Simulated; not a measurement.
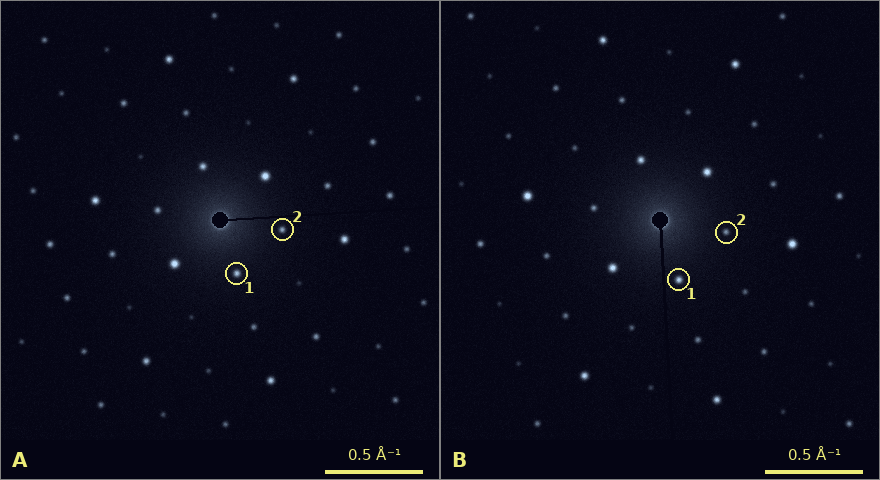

Kinematic electron diffraction patterns (200 kV, B = 0.5 Å², same scale) along [101] of the run's own cell, for the start and the end of one relaxation of Al3P2 with the program, DFT PBE, scalar-relativistic, plane waves, PAW. k mesh 12×12×6. The start is a generated model structure, and the relaxation ends in the nearest stationary point of its symmetry, not necessarily the ground state. Spot 1 is 0 -1 0 and spot 2 is 1 -1 -1 in both.

Start structure:

```yaml
crystal:
  lattice:
    - [3.96133, 0.00000, 0.00000]
    - [-1.98067, 3.43061, 0.00000]
    - [0.00000, 0.00000, 6.72194]
  atoms:
    - { symbol: Al, position: [0.00000, 0.00000, 0.00000] }
    - { symbol: Al, position: [0.33333, 0.66667, 0.63055] }
    - { symbol: Al, position: [0.66667, 0.33333, 0.36945] }
    - { symbol: P, position: [0.33333, 0.66667, 0.24293] }
    - { symbol: P, position: [0.66667, 0.33333, 0.75707] }
```

Which pattern belongs to the start structure, and which to the relaxed one?

Answer. A is the start: its cell gives d(1) = 3.431 Å, d(2) = 3.056 Å and an angle of 63.6°. B is the relaxed structure, with d(1) = 3.064 Å (-10.7 %), d(2) = 2.864 Å (-6.3 %) and 62.1°.

Name reflections whose intensity changes strongly on relaxation.

Answer. 2 -3 -2 comes into sight; 3 -1 -3 goes from 8.7 to 0.37 % of the strongest spot; 2 -2 -2 goes from 51 to 100 % of the strongest spot; 2 1 -2 goes from 25 to 46 % of the strongest spot.

Summarise the relaxation behind the change.

Answer. The volume changed by -4.3 % to 17.48 Å³ an atom; with the mean shift removed, the atoms moved by up to 0.44 Å relative to the cell; the space group stayed P-3m1 (No. 164); the free energy fell by 130 meV an atom. Relaxed cell: a = 3.538 Å, b = 3.538 Å, c = 8.061 Å, α = 90.00°, β = 90.00°, γ = 120.00°.

Run time: the PBE cell relaxation behind this (5 atoms in its input) took 83 s of wall time on one thread of Intel Xeon 6975P-C (Granite Rapids), with a peak memory of 0.49 GiB. The command was `dft run input.yaml --threads 1 --pin off --max-ram 2560MiB --backend cpu --events-out ev --progress --plain --runs-dir out`. The host was shared with other jobs. The program was a development build.
